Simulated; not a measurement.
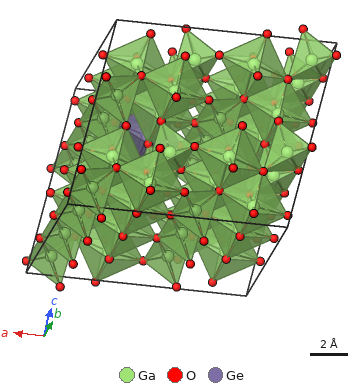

A defect cell of composition Ga₄₇O₇₂Ge (cell charge +1), before the relaxation. Style: polyhedral. Shown: the cell of the calculation, from a free direction.

All numbers below come from an electronic-structure code, DFT, HSE06, PAW, plane waves.

(plane-wave cutoff 420 eV; k-point mesh 1 × 1 × 1; mesh shifted by (0.25, 0.25, 0.25); no spin polarisation; atoms relaxed in a fixed cell; force threshold 0.03 eV/Å; at most 80 steps)

```
CELL_PARAMETERS angstrom
12.27748 0.00000 0.00088
0.00000 9.14177 0.00000
-2.75718 0.00000 11.28915
ATOMIC_POSITIONS crystal
Ga 0.40940 0.16663 0.10260
Ga 0.41039 0.16553 0.60284
Ga 0.40941 0.50001 0.10260
Ga 0.41039 0.50098 0.60283
Ga 0.40980 0.83333 0.10268
Ga 0.41026 0.83326 0.60265
Ga 0.15865 0.16629 0.15725
Ga 0.15906 0.16664 0.65692
Ga 0.15865 0.50019 0.15726
Ga 0.15906 0.50001 0.65693
Ga 0.15874 0.83324 0.15740
Ga 0.15902 0.83333 0.65708
Ga 0.09009 0.99985 0.39749
Ga 0.09102 0.99963 0.89756
Ga 0.09014 0.33335 0.39743
Ga 0.09150 0.33322 0.89798
Ga 0.09009 0.66684 0.39749
Ga 0.09102 0.66682 0.89755
Ga 0.90910 0.99992 0.10273
Ga 0.90978 0.00010 0.60225
Ga 0.90961 0.33325 0.10220
Ga 0.91021 0.33337 0.59987
Ga 0.90910 0.66657 0.10272
Ga 0.90979 0.66664 0.60224
Ga 0.65874 0.99980 0.15714
Ga 0.65923 0.99797 0.65724
Ga 0.65884 0.33331 0.15715
Ga 0.65873 0.66680 0.15711
Ga 0.65924 0.66853 0.65726
Ga 0.34138 0.99995 0.34299
Ga 0.34157 0.99983 0.84283
Ga 0.34034 0.33325 0.34231
Ga 0.34058 0.33328 0.84321
Ga 0.34139 0.66654 0.34295
Ga 0.34158 0.66675 0.84282
Ga 0.58990 0.16779 0.39619
Ga 0.58934 0.16748 0.89871
Ga 0.58993 0.49859 0.39621
Ga 0.58933 0.49910 0.89868
Ga 0.59089 0.83318 0.39688
Ga 0.59069 0.83330 0.89830
Ga 0.84127 0.16646 0.34208
Ga 0.84319 0.16540 0.84431
Ga 0.84127 0.50023 0.34205
Ga 0.84319 0.50109 0.84430
Ga 0.84075 0.83334 0.34339
Ga 0.84145 0.83325 0.84384
O 0.33623 0.16725 0.44628
O 0.33528 0.16626 0.94518
O 0.33624 0.49927 0.44627
O 0.33528 0.50033 0.94518
O 0.33582 0.83325 0.44575
O 0.33613 0.83330 0.94517
O 0.32697 0.16628 0.21923
O 0.32778 0.16718 0.71824
O 0.32697 0.50019 0.21922
O 0.32777 0.49935 0.71823
O 0.32746 0.83323 0.21936
O 0.32756 0.83327 0.71852
O 0.00334 0.16663 0.37217
O 0.00395 0.16678 0.87088
O 0.00334 0.50005 0.37215
O 0.00395 0.49967 0.87084
O 0.00291 0.83333 0.37240
O 0.00311 0.83322 0.87166
O 0.16529 0.99972 0.05471
O 0.16488 0.99998 0.55471
O 0.16558 0.33323 0.05501
O 0.16474 0.33333 0.55466
O 0.16528 0.66673 0.05471
O 0.16488 0.66667 0.55471
O 0.83296 0.00074 0.44582
O 0.83299 0.00045 0.94499
O 0.83318 0.33337 0.44432
O 0.83585 0.33326 0.94368
O 0.83299 0.66596 0.44581
O 0.83297 0.66604 0.94498
O 0.17331 0.99993 0.28166
O 0.17372 0.00004 0.78126
O 0.17304 0.33331 0.28141
O 0.17367 0.33332 0.78128
O 0.17331 0.66668 0.28166
O 0.17372 0.66661 0.78125
O 0.82647 0.00008 0.21895
O 0.82533 0.00210 0.71831
O 0.82658 0.33328 0.21806
O 0.82141 0.33326 0.71368
O 0.82647 0.66646 0.21893
O 0.82534 0.66442 0.71830
O 0.49657 0.00019 0.12849
O 0.49816 0.99985 0.62828
O 0.49643 0.33333 0.12793
O 0.50112 0.33326 0.62977
O 0.49657 0.66648 0.12849
O 0.49817 0.66668 0.62831
O 0.50506 0.00049 0.37475
O 0.50465 0.00025 0.87065
O 0.50311 0.33320 0.37244
O 0.50291 0.33328 0.87112
O 0.50507 0.66587 0.37475
O 0.50465 0.66633 0.87066
O 0.66607 0.16677 0.05450
O 0.66277 0.17431 0.55736
O 0.66604 0.49983 0.05448
O 0.66280 0.49221 0.55735
O 0.66579 0.83331 0.05480
O 0.66671 0.83324 0.55433
O 0.67317 0.16692 0.28143
O 0.67176 0.17467 0.77886
O 0.67318 0.49972 0.28142
O 0.67176 0.49194 0.77884
O 0.67320 0.83331 0.28103
O 0.67360 0.83330 0.78138
O 0.99592 0.16640 0.12695
O 0.99598 0.16701 0.62887
O 0.99592 0.50010 0.12692
O 0.99599 0.49973 0.62886
O 0.99565 0.83326 0.12698
O 0.99588 0.83337 0.62892
Ge 0.65923 0.33327 0.65969
```

Q: What does the optimiser find from here?

A: The largest moves, 0.034 Å, are those of 9 atoms (O48, O50, O52, O67 and others). O52 goes along +a. Largest moves by element: O 0.034 Å, Ge 0.008 Å, Ga 0.007 Å. The cell stays as it was. Some distances before and after: O87–Ge120 1.941 → 1.929 Å, O103–Ge120 1.885 → 1.875 Å, Ga26–O109 2.128 → 2.137 Å, O109–Ge120 1.986 → 1.977 Å. The energy falls by 73.0 meV per cell of the calculation in 3 geometry steps. The largest force component goes from 0.17 to 0.029 eV/Å. The run took 75 s on 1 × NVIDIA GB200 with 8 threads of Arm Neoverse-V2, peak memory 6 GiB.

Limits of the set-up: the cell is charged, on a uniform background, and energies carry no finite-size correction.
